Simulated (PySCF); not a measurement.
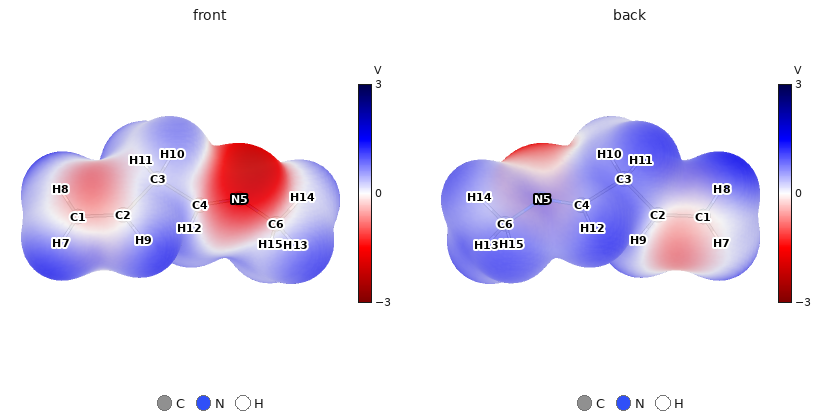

C5H9N (SMILES C=CC/C=N/C). The molecular electrostatic potential painted on the density surface at 0.004 e/bohr³, seen from the front and from behind; the colour scale runs from red (negative) to blue (positive).

Geometry: GFN2-xTB, MD frame at 250 fs, 200 K.

All numbers below come from PBE0/pcSseg-1, SCF density, gas phase, non-relativistic in PySCF 2.14.0.

```yaml
atoms:
  - { symbol: C, position_ang: [-2.9862, -0.1935, -0.0082] }
  - { symbol: C, position_ang: [-1.7434, -0.0053, 0.4094] }
  - { symbol: C, position_ang: [-0.6553, 0.8443, -0.3330] }
  - { symbol: C, position_ang: [0.6349, 0.0422, -0.3670] }
  - { symbol: N, position_ang: [1.6711, 0.4182, 0.2002] }
  - { symbol: C, position_ang: [2.8275, -0.3868, 0.0308] }
  - { symbol: H, position_ang: [-3.5744, -0.8017, 0.6331] }
  - { symbol: H, position_ang: [-3.3997, 0.3775, -0.8498] }
  - { symbol: H, position_ang: [-1.3001, -0.4623, 1.3180] }
  - { symbol: H, position_ang: [-0.3801, 1.7694, 0.2346] }
  - { symbol: H, position_ang: [-0.9876, 1.0966, -1.3289] }
  - { symbol: H, position_ang: [0.4909, -0.8703, -1.0181] }
  - { symbol: H, position_ang: [3.2490, -0.7379, 0.9650] }
  - { symbol: H, position_ang: [3.6147, 0.2880, -0.3566] }
  - { symbol: H, position_ang: [2.8210, -1.2270, -0.6489] }
```

**Which sites attract a positive test charge, and which a negative one?**

A positive charge is drawn to the negative regions and a negative charge to the positive ones. The most negative region (about −2.0 V) lies over N5, the most positive (about +1.2 V) over H8. N5 is a likely acceptor of a hydrogen bond.

Timing: the PBE0/pcSseg-1 NMR shielding run behind this (15 atoms in its input) took 27 s on one thread (processor not recorded).
